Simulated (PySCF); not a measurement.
**C2H10BNOSi: density, localisation and related maps**

```yaml
atoms:
  - { symbol: C, position_ang: [2.9314, -0.2767, 0.2991] }
  - { symbol: O, position_ang: [2.0233, 0.6275, -0.2494] }
  - { symbol: Si, position_ang: [0.5316, 0.3566, -0.8511] }
  - { symbol: C, position_ang: [-0.6578, -0.3995, 0.4280] }
  - { symbol: B, position_ang: [-2.1484, -0.3724, -0.0808] }
  - { symbol: N, position_ang: [-2.9833, 0.6690, 0.2822] }
  - { symbol: H, position_ang: [3.8331, 0.2734, 0.5734] }
  - { symbol: H, position_ang: [3.1941, -1.0532, -0.4243] }
  - { symbol: H, position_ang: [2.5201, -0.7559, 1.1916] }
  - { symbol: H, position_ang: [0.2194, 1.7372, -1.2050] }
  - { symbol: H, position_ang: [0.6074, -0.5252, -2.0254] }
  - { symbol: H, position_ang: [-0.5439, 0.1591, 1.3600] }
  - { symbol: H, position_ang: [-0.3349, -1.4219, 0.6344] }
  - { symbol: H, position_ang: [-2.5761, -1.2060, -0.7875] }
  - { symbol: H, position_ang: [-3.9338, 0.7688, -0.0309] }
  - { symbol: H, position_ang: [-2.6898, 1.4282, 0.8744] }
```

Geometry: GFN2-xTB, NEB image 0 of 0 to 8.

All numbers below come from PBE0/pcSseg-1, SCF density, gas phase, non-relativistic in PySCF 2.14.0.

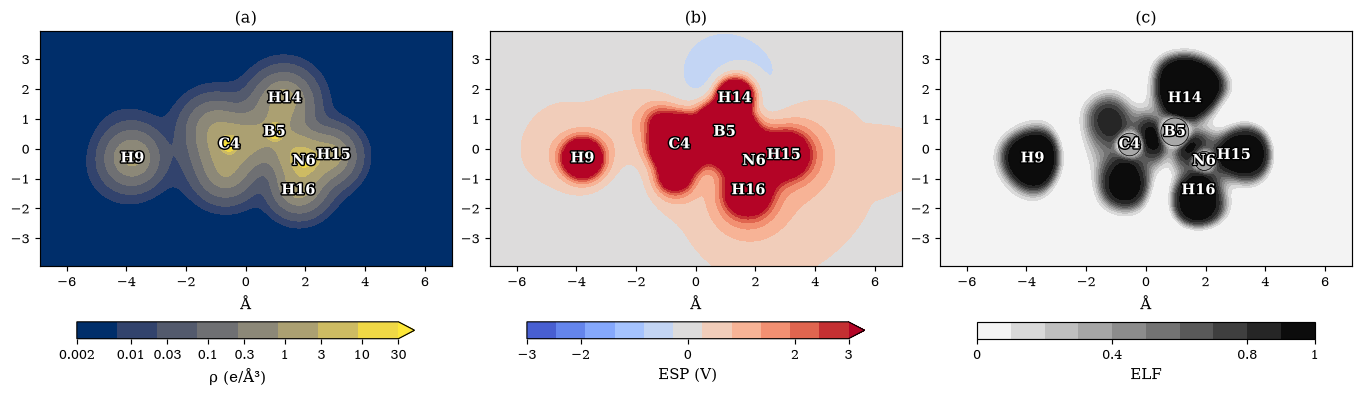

Figure 1. (a) total electron density; (b) electrostatic potential; (c) ELF on the plane of atoms N6, B5 and H14. Grey discs cover the atomic cores in the ELF map.

> Interpret the plot.

- The section cuts through C, B, N and H sites.
- B–N (1.38 Å): ρ is about 2 e/Å³ halfway; the ELF peaks at about 0.90 between the atoms: a short, strongly polar bond.
- C–B (1.58 Å): the density is about 1.4 e/Å³ at the midpoint; the ELF peaks at about 0.95 between the atoms, as expected for localised, covalent bonding.
- N–H (1.01 Å): ρ at the midpoint is about 2.9 e/Å³; the ELF climbs to about 1 towards the hydrogen, as it does in any bond to H (a covalent bond by its length).
- In this plane, outside the dense part of the molecule, the potential is most negative (−0.4 V) near H14.

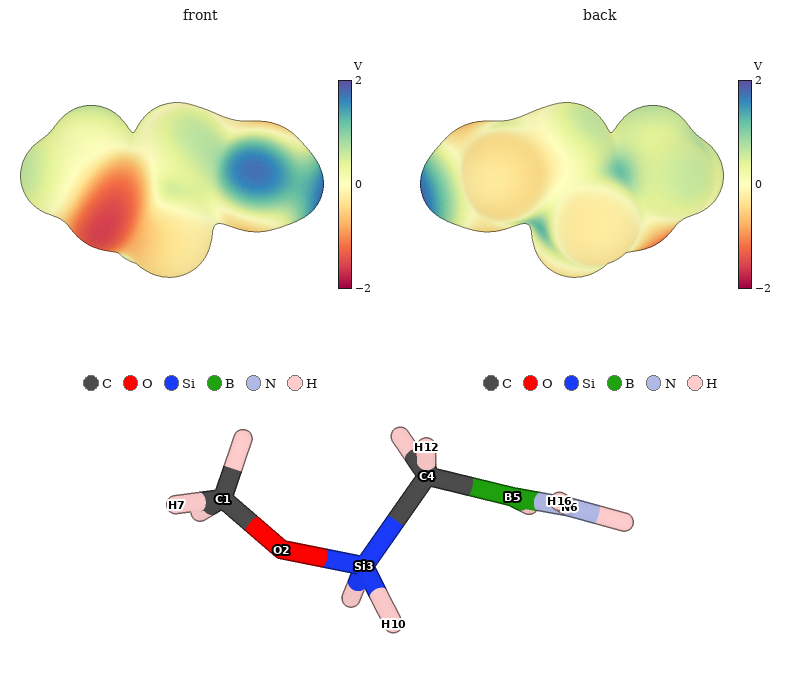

Figure 2. The electrostatic potential painted on the density surface at 0.002 e/bohr³, seen from the front and from behind; the colour scale runs from red (negative) to blue (positive). The bare structure is drawn below in the same view.

> Describe the electrostatic potential map.

The most negative region (about −1.6 V) lies over O2, the most positive (about +1.8 V) over H15 and H16. O2 is a likely acceptor of a hydrogen bond.

> How polar is the molecule by this calculation?

Its dipole moment is 1.63 D.

Cost: the PBE0/pcSseg-1 NMR shielding run behind this (16 atoms in its input) took 36 s of wall time on one thread of Arm Neoverse N1, with a peak memory of 0.74 GiB. The host was shared with other jobs, which can slow a run.
